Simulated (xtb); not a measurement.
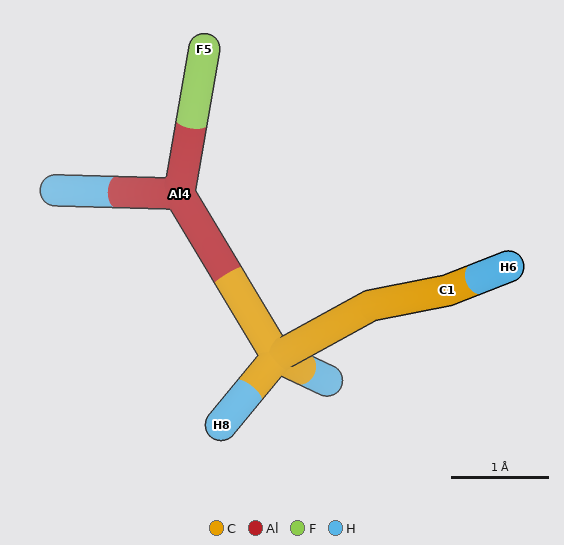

Figure 1. The starting structure (stick view, seen at a tilt; atoms are numbered from 1 in the order of the input). Sticks mark near contacts.

## Geometry relaxation, with input and output: C3H4AlF (part 1 of 5)

C3H4AlF, SMILES C#C[CH2][AlH][F], computed with GFN2-xTB (xtb 6.7.1).

**Log**
```
* xtb version 6.7.1
   ID    Z sym.   atoms
    1    6 C      1-3
    2   13 Al     4
    3    9 F      5
    4    1 H      6-9

           -------------------------------------------------
          |                Calculation Setup                |
           -------------------------------------------------

          program call               : xtb start.xyz --chrg 0 --gfn 2 --ohess vtight
          coordinate file            : start.xyz
          omp threads                :                     1

           -------------------------------------------------
          |                 G F N 2 - x T B                 |
           -------------------------------------------------

      * Hamiltonian:
        H0-scaling (s, p, d)           1.850000    2.230000    2.230000
        zeta-weighting                 0.500000
      * Dispersion:
        s8                             2.700000
        a1                             0.520000
        a2                             5.000000
        s9                             5.000000
      * Repulsion:
        kExp                           1.500000    1.000000
        rExp                           1.000000
      * Coulomb:
        alpha                          2.000000
        third order                    shell-resolved
        anisotropic                    true
        a3                             3.000000
        a5                             4.000000
        cn-shift                       1.200000
        cn-exp                         4.000000
        max-rad                        5.000000

          ...................................................
          :                      SETUP                      :
          :.................................................:
          :  # basis functions                  30          :
          :  # atomic orbitals                  29          :
          :  # shells                           15          :
          :  # electrons                        26          :
          :  max. iterations                   250          :
          :  Hamiltonian                  GFN2-xTB          :
          :  restarted?                      false          :
          :  GBSA solvation                  false          :
          :  PC potential                    false          :
          :  electronic temp.          300.0000000     K    :
          :  accuracy                    1.0000000          :
          :  -> integral cutoff          0.2500000E+02      :
          :  -> integral neglect         0.1000000E-07      :
          :  -> SCF convergence          0.1000000E-05 Eh   :
          :  -> wf. convergence          0.1000000E-03 e    :
          :  Broyden damping             0.4000000          :
          :  net charge                          0          :
          :  unpaired electrons                  0          :
          ...................................................

 iter      E             dE          RMSdq      gap      omega  full diag
   1    -14.4549104 -0.144549E+02  0.181E+01    3.97       0.0  T
   2    -14.4933599 -0.384495E-01  0.109E+01    3.76       1.0  T
   3    -14.4757920  0.175679E-01  0.273E+00    3.84       1.0  T
   4    -14.4975337 -0.217417E-01  0.132E+00    3.84       1.0  T
   5    -14.4997628 -0.222904E-02  0.107E+00    3.94       1.0  T
   6    -14.5022593 -0.249650E-02  0.417E-01    3.95       1.0  T
   7    -14.5024463 -0.187038E-03  0.150E-01    3.91       1.0  T
   8    -14.5024302  0.160754E-04  0.109E-01    3.96       1.0  T
   9    -14.5024606 -0.303598E-04  0.614E-02    3.95       1.0  T
  10    -14.5024707 -0.101365E-04  0.671E-03    3.93       5.0  T
  11    -14.5024707  0.432184E-08  0.529E-03    3.93       6.3  T
  12    -14.5024707 -0.979242E-08  0.179E-03    3.93      18.6  T
  13    -14.5024707 -0.538457E-08  0.285E-04    3.93     116.8  T
  14    -14.5024707 -0.335270E-10  0.506E-05    3.93     659.3  T

   *** convergence criteria satisfied after 14 iterations ***

         #    Occupation            Energy/Eh            Energy/eV
      -------------------------------------------------------------
         1        2.0000           -0.7963710             -21.6704
       ...           ...                  ...                  ...
         7        2.0000           -0.4977186             -13.5436
         8        2.0000           -0.4971924             -13.5293
         9        2.0000           -0.4807668             -13.0823
        10        2.0000           -0.4641547             -12.6303
        11        2.0000           -0.4294601             -11.6862
        12        2.0000           -0.4204328             -11.4406
        13        2.0000           -0.3838601             -10.4454 (HOMO)
        14                         -0.2392991              -6.5117 (LUMO)
        15                         -0.1843847              -5.0174
        16                         -0.1711534              -4.6573
        17                         -0.1610621              -4.3827
        18                         -0.1098656              -2.9896
       ...                                ...                  ...
        29                          1.5011931              40.8495
      -------------------------------------------------------------
                  HL-Gap            0.1445611 Eh            3.9337 eV
             Fermi-level           -0.3115796 Eh           -8.4785 eV

 SCC (total)                   0 d,  0 h,  0 min,  0.009 sec
 SCC setup                      ...        0 min,  0.000 sec (  1.180%)
 Dispersion                     ...        0 min,  0.000 sec (  1.194%)
 classical contributions        ...        0 min,  0.000 sec (  0.215%)
 integral evaluation            ...        0 min,  0.001 sec ( 14.646%)
 iterations                     ...        0 min,  0.005 sec ( 51.993%)
 molecular gradient             ...        0 min,  0.003 sec ( 29.278%)
 printout                       ...        0 min,  0.000 sec (  1.380%)

         :::::::::::::::::::::::::::::::::::::::::::::::::::::
         ::                     SUMMARY                     ::
         :::::::::::::::::::::::::::::::::::::::::::::::::::::
         :: total energy             -14.244531231121 Eh    ::
         :: gradient norm              0.186032619324 Eh/a0 ::
         :: HOMO-LUMO gap              3.933706761525 eV    ::
         ::.................................................::
         :: SCC energy               -14.502468021464 Eh    ::
         :: -> isotropic ES            0.039523665687 Eh    ::
         :: -> anisotropic ES          0.002527730645 Eh    ::
         :: -> anisotropic XC          0.003226389382 Eh    ::
         :: -> dispersion             -0.004322071213 Eh    ::
         :: repulsion energy           0.257936790343 Eh    ::
         :: add. restraining           0.000000000000 Eh    ::
         :: total charge              -0.000000000000 e     ::
         :::::::::::::::::::::::::::::::::::::::::::::::::::::

      -----------------------------------------------------------
     |                   =====================                   |
     |                        A N C O P T                        |
     |                   =====================                   |
     |               Approximate Normal Coordinate               |
     |                Rational Function Optimizer                |
      -----------------------------------------------------------
      -----------------------------------------------------------
     |                   =====================                   |
     |                        A N C O P T                        |
     |                   =====================                   |
     |               Approximate Normal Coordinate               |
     |                Rational Function Optimizer                |
      -----------------------------------------------------------

          ...................................................
          :                      SETUP                      :
          :.................................................:
          :   optimization level         verytight          :
          :   max. optcycles                   200          :
          :   ANC micro-cycles                  20          :
          :   degrees of freedom                21          :
          :.................................................:
          :   RF solver                   davidson          :
          :   write xtbopt.log                true          :
          :   linear?                        false          :
          :   energy convergence         0.1000000E-06 Eh   :
          :   grad. convergence          0.2000000E-03 Eh/α :
          :   maxmium RF displ.          1.0000000          :
          :   Hlow (freq-cutoff)         0.1000000E-01      :
          :   Hmax (freq-cutoff)         5.0000000          :
          :   S6 in model hess.         20.0000000          :
          ...................................................

generating ANC from exact Hessian ...
Using Lindh-Hessian (1995)
 Shifting diagonal of input Hessian by    9.3172329298988350E-003
 Lowest  eigenvalues of input Hessian
    0.000000    0.000000    0.000000    0.000000    0.000000    0.000000
    0.010000    0.010737    0.012354    0.016618    0.019137    0.023966
    0.038584    0.051461    0.070970    0.109382    0.129134    0.190152
 Highest eigenvalues
    0.752056    0.881989    1.192823    1.272700    1.451912    2.584672

........................................................................
.............................. CYCLE    1 ..............................
........................................................................

 iter      E             dE          RMSdq      gap      omega  full diag
   1    -14.5024707 -0.145025E+02  0.165E-05    3.93       0.0  T
   2    -14.5024707 -0.296652E-12  0.116E-05    3.93    2876.7  T
   3    -14.5024707  0.586198E-13  0.650E-06    3.93    5125.0  T
     SCC iter.                  ...        0 min,  0.001 sec
     gradient                   ...        0 min,  0.002 sec
 * total energy  :   -14.2445312 Eh     change       -0.3568701E-11 Eh
   gradient norm :     0.1860325 Eh/α   predicted     0.0000000E+00 (-100.00%)
   displ. norm   :     0.2255258 α      lambda       -0.2953454E-01
   maximum displ.:     0.1304472 α      in ANC's #14, #18, #20, ...

........................................................................
.............................. CYCLE    2 ..............................
........................................................................

 iter      E             dE          RMSdq      gap      omega  full diag
   1    -14.4774505 -0.144775E+02  0.784E-01    3.98       0.0  T
   2    -14.4774255  0.250155E-04  0.401E-01    3.92       1.0  T
   3    -14.4769702  0.455281E-03  0.514E-01    3.90       1.0  T
   4    -14.4778837 -0.913536E-03  0.134E-01    3.88       1.0  T
   5    -14.4778710  0.126773E-04  0.630E-02    3.89       1.0  T
   6    -14.4778905 -0.194454E-04  0.229E-02    3.89       1.5  T
   7    -14.4778908 -0.316759E-06  0.783E-03    3.89       4.3  T
   8    -14.4778908 -0.525940E-07  0.308E-03    3.89      10.8  T
   9    -14.4778908  0.203665E-08  0.219E-03    3.89      15.2  T
  10    -14.4778908 -0.449390E-08  0.147E-04    3.89     226.1  T
  11    -14.4778908 -0.109495E-10  0.101E-04    3.89     329.9  T
     SCC iter.                  ...        0 min,  0.004 sec
     gradient                   ...        0 min,  0.003 sec
 * total energy  :   -14.2622658 Eh     change       -0.1773456E-01 Eh
   gradient norm :     0.0517602 Eh/α   predicted    -0.1551837E-01 ( -12.50%)
   displ. norm   :     0.1924910 α      lambda       -0.4520154E-02
   maximum displ.:     0.0889102 α      in ANC's #4, #2, #6, ...

........................................................................
.............................. CYCLE    3 ..............................
........................................................................

 iter      E             dE          RMSdq      gap      omega  full diag
   1    -14.4814745 -0.144815E+02  0.797E-01    3.95       0.0  T
   2    -14.4814720  0.246339E-05  0.492E-01    3.92       1.0  T
   3    -14.4804128  0.105922E-02  0.496E-01    3.92       1.0  T
   4    -14.4816189 -0.120609E-02  0.489E-02    3.91       1.0  T
   5    -14.4816271 -0.825802E-05  0.319E-02    3.91       1.0  T
   6    -14.4816272 -0.629290E-07  0.129E-02    3.91       2.6  T
   7    -14.4816274 -0.238285E-06  0.914E-03    3.91       3.6  T
   8    -14.4816275 -0.599669E-07  0.306E-03    3.91      10.9  T
   9    -14.4816275 -0.774393E-08  0.581E-04    3.91      57.4  T
  10    -14.4816275 -0.944667E-10  0.103E-04    3.91     324.4  T
     SCC iter.                  ...        0 min,  0.003 sec
     gradient                   ...        0 min,  0.003 sec
 * total energy  :   -14.2647283 Eh     change       -0.2462518E-02 Eh
   gradient norm :     0.0154286 Eh/α   predicted    -0.2343820E-02 (  -4.82%)
   displ. norm   :     0.2506862 α      lambda       -0.1502328E-02
   maximum displ.:     0.1964038 α      in ANC's #2, #6, #1, ...

........................................................................
.............................. CYCLE    4 ..............................
........................................................................

 iter      E             dE          RMSdq      gap      omega  full diag
   1    -14.4810773 -0.144811E+02  0.687E-01    3.95       0.0  T
   2    -14.4811075 -0.302262E-04  0.451E-01    3.92       1.0  T
   3    -14.4806236  0.483911E-03  0.285E-01    3.93       1.0  T
   4    -14.4810871 -0.463468E-03  0.979E-02    3.91       1.0  T
   5    -14.4811560 -0.689536E-04  0.412E-02    3.92       1.0  T
   6    -14.4811567 -0.652623E-06  0.143E-02    3.92       2.3  T
   7    -14.4811567 -0.150829E-07  0.789E-03    3.92       4.2  T
   8    -14.4811567 -0.399733E-07  0.152E-03    3.92      21.9  T
   9    -14.4811567 -0.198657E-08  0.439E-04    3.92      75.9  T
  10    -14.4811567 -0.541558E-10  0.804E-05    3.92     414.5  T
     SCC iter.                  ...        0 min,  0.003 sec
     gradient                   ...        0 min,  0.002 sec
 * total energy  :   -14.2645369 Eh     change        0.1914210E-03 Eh
   gradient norm :     0.0208988 Eh/α   predicted    -0.7983688E-03 (-517.07%)
   displ. norm   :     0.1662947 α      lambda       -0.1674996E-02
   maximum displ.:     0.1398290 α      in ANC's #2, #1, #9, ...

........................................................................
.............................. CYCLE    5 ..............................
........................................................................

 iter      E             dE          RMSdq      gap      omega  full diag
   1    -14.4834175 -0.144834E+02  0.329E-01    3.92       0.0  T
   2    -14.4834222 -0.469598E-05  0.210E-01    3.93       1.0  T
   3    -14.4833470  0.752596E-04  0.104E-01    3.92       1.0  T
   4    -14.4834178 -0.708772E-04  0.383E-02    3.92       1.0  T
   5    -14.4834282 -0.104089E-04  0.243E-02    3.92       1.4  T
   6    -14.4834286 -0.373280E-06  0.980E-03    3.92       3.4  T
   7    -14.4834286 -0.235558E-07  0.127E-03    3.92      26.2  T
   8    -14.4834286 -0.140661E-08  0.417E-04    3.92      79.9  T
   9    -14.4834286 -0.777671E-10  0.112E-04    3.92     296.6  T
     SCC iter.                  ...        0 min,  0.003 sec
     gradient                   ...        0 min,  0.002 sec
 * total energy  :   -14.2653816 Eh     change       -0.8447068E-03 Eh
   gradient norm :     0.0071404 Eh/α   predicted    -0.8606589E-03 (   1.89%)
   displ. norm   :     0.0729301 α      lambda       -0.2049517E-03
   maximum displ.:     0.0397482 α      in ANC's #6, #3, #1, ...

........................................................................
.............................. CYCLE    6 ..............................
........................................................................
```

Cost: the xtb run behind this (9 atoms in its input) took 0.42 s of wall time on one thread of Intel Xeon at 2.7 GHz. Launch command: `xtb start.xyz --chrg 0 --gfn 2 --ohess vtight > xtb.out 2> xtb.err`. The host was shared with other jobs.
